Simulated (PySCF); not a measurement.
## CH$_{10}$P$_{2}$Si$_{3}$: NMR shielding calculation

The run: NMR shielding calculation of CH$_{10}$P$_{2}$Si$_{3}$, SMILES [SiH3][Si@@]1(P)C[SiH2]P1. Method and program: GIAO PBE/pcSseg-1 NMR shielding, non-relativistic, gas phase (PySCF 2.14.0).

The geometry comes from this level: GFN2-xTB, coordinate held. Figures and captions count atoms from 1; the log counts them from 0 in places.

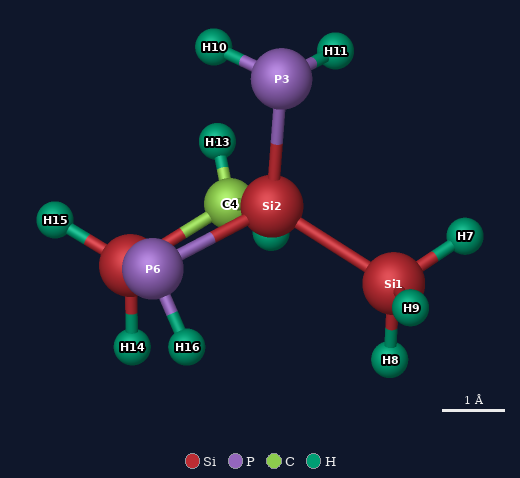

*The structure as given in the input (ball-and-stick view, seen at a tilt; atoms are numbered from 1 in the order of the input).*

**Input file**
```
{"job": {"kind": "nmr", "xc": "PBE", "basis": "pcSseg-1", "every": 1, "pop": false}, "charge": 0, "multiplicity": 1}
Si    -2.186017    -0.526278    -1.093505
Si    -0.409866     0.491666     0.049805
P     -1.100453     2.088567     1.502133
C      0.824376    -0.788956     0.846947
Si     2.338610    -0.377792    -0.258739
P      1.274896     1.341760    -1.255856
H     -3.196173    -1.006095    -0.148731
H     -1.720746    -1.688239    -1.856285
H     -2.848567     0.375702    -2.033787
H      0.087140     2.125807     2.211554
H     -1.651342     1.161636     2.367470
H      0.490319    -1.822634     0.773323
H      1.015681    -0.599464     1.902676
H      2.672621    -1.474624    -1.165449
H      3.503004     0.084302     0.494492
H      0.898754     0.638695    -2.381777
```

The first line tells a small driver script what to run in PySCF; the rest is the geometry in Å.

Run on 1 CPU thread, shared host.

Launch command:
```bash
OMP_NUM_THREADS=1 python <driver script> task.json out
```

**The program's output**
```
coarse grid: 15408 points
cycle   1  E = -1594.3142976934  dE =  1.913e-01  |g| = 5.129e-01  |ddm| = 3.804e+00
cycle   2  E = -1594.1629487770  dE =  1.513e-01  |g| = 8.590e-01  |ddm| = 1.687e+00
cycle   3  E = -1594.3825866439  dE = -2.196e-01  |g| = 1.144e-01  |ddm| = 1.273e+00
cycle   4  E = -1594.3862922996  dE = -3.706e-03  |g| = 5.418e-02  |ddm| = 2.884e-01
cycle   5  E = -1594.3871996275  dE = -9.073e-04  |g| = 1.191e-02  |ddm| = 1.116e-01
cycle   6  E = -1594.3872354693  dE = -3.584e-05  |g| = 6.916e-03  |ddm| = 3.613e-02
cycle   7  E = -1594.3872525275  dE = -1.706e-05  |g| = 1.107e-03  |ddm| = 1.460e-02
cycle   8  E = -1594.3872529813  dE = -4.539e-07  |g| = 2.746e-04  |ddm| = 2.519e-03
final grid: 124560 points
cycle   9  E = -1594.4308131240  dE = -1.988e-05  |g| = 8.317e-03  |ddm| = 3.358e-02
cycle  10  E = -1594.4307581090  dE =  5.502e-05  |g| = 1.582e-02  |ddm| = 2.893e-02
cycle  11  E = -1594.4308295735  dE = -7.146e-05  |g| = 1.520e-03  |ddm| = 2.292e-02
cycle  12  E = -1594.4308303160  dE = -7.425e-07  |g| = 2.732e-04  |ddm| = 3.225e-03
cycle  13  E = -1594.4308303388  dE = -2.275e-08  |g| = 9.383e-05  |ddm| = 5.776e-04
cycle  14  E = -1594.4308303415  dE = -2.719e-09  |g| = 2.499e-05  |ddm| = 1.912e-04
cycle  15  E = -1594.4308303417  dE = -2.483e-10  |g| = 4.625e-06  |ddm| = 5.529e-05
```

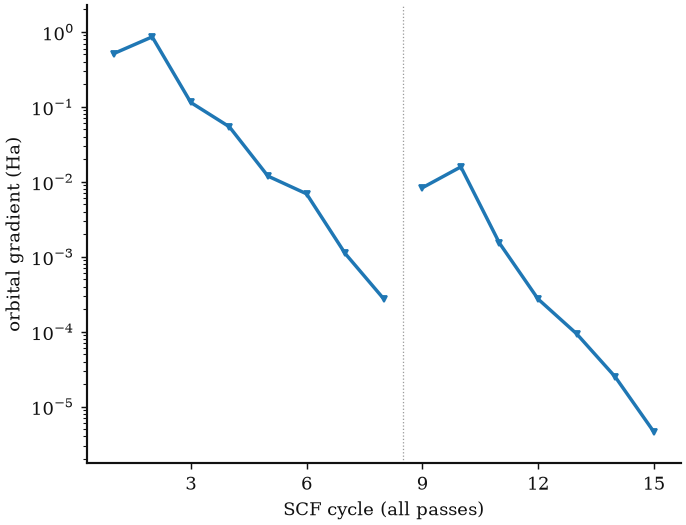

*Convergence of the self-consistent field: orbital gradient against the SCF cycle. The dotted line marks the change from a coarse to the final integration grid.*

The first 8 cycles use a coarse grid, the final grid takes over at cycle 9, and the field converges after 15 cycles in all.

```
converged SCF energy = -1594.4308303417

GIAO shielding tensors (ppm)
atom      isotropic    diamagn.    paramagn.     s11        s22        s33       span
  0 Si     439.584     881.143    -441.559    419.372    429.667    469.713     50.341
  1 Si     333.482     881.987    -548.505    275.613    342.690    382.142    106.529
  2 P      543.538     967.474    -423.936    505.693    535.268    589.653     83.961
  3 C      169.563     257.049     -87.487    142.817    168.158    197.713     54.896
  4 Si     384.964     881.575    -496.611    350.589    381.069    423.232     72.643
  5 P      564.866     968.966    -404.100    407.221    615.468    671.909    264.689
  6 H       27.963      29.230      -1.267     24.228     26.133     33.528      9.300
  7 H       27.917      29.628      -1.711     24.531     26.378     32.843      8.312
  8 H       27.978      28.897      -0.920     24.717     25.787     33.429      8.712
  9 H       29.806      31.076      -1.270     25.003     28.225     36.190     11.187
 10 H       30.018      30.698      -0.680     25.233     27.522     37.300     12.067
 11 H       30.174      32.794      -2.621     26.827     27.943     35.750      8.923
 12 H       30.486      32.732      -2.246     26.903     28.878     35.677      8.775
 13 H       26.368      29.374      -3.007     23.672     23.992     31.439      7.766
 14 H       26.659      29.359      -2.700     23.336     24.154     32.487      9.151
 15 H       29.065      31.493      -2.428     25.162     27.441     34.593      9.431
```

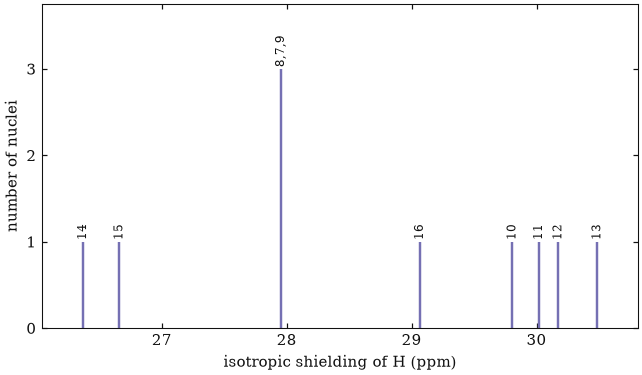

*Isotropic shieldings of the hydrogen nuclei in this fixed geometry, labelled by atom number; shielding grows to the right, so chemical shift grows to the left.*

The least shielded is H14 (26.4 ppm), the most shielded H13 (30.5 ppm).

**Key numbers**

```csv
quantity,value
outcome,converged
total energy,−1594.430830 hartree
HOMO,−5.91 eV
LUMO,−1.67 eV
dipole moment,2.27 D
"isotropic shielding, Si",333.5 to 439.6 ppm
"isotropic shielding, P",543.5 to 564.9 ppm
"isotropic shielding, C",169.6 ppm
"isotropic shielding, H",26.4 to 30.5 ppm
wall time,37 s
peak memory,0.72 GiB
```

Hardware used: one thread of Arm Neoverse V1. The machine was shared with other jobs.
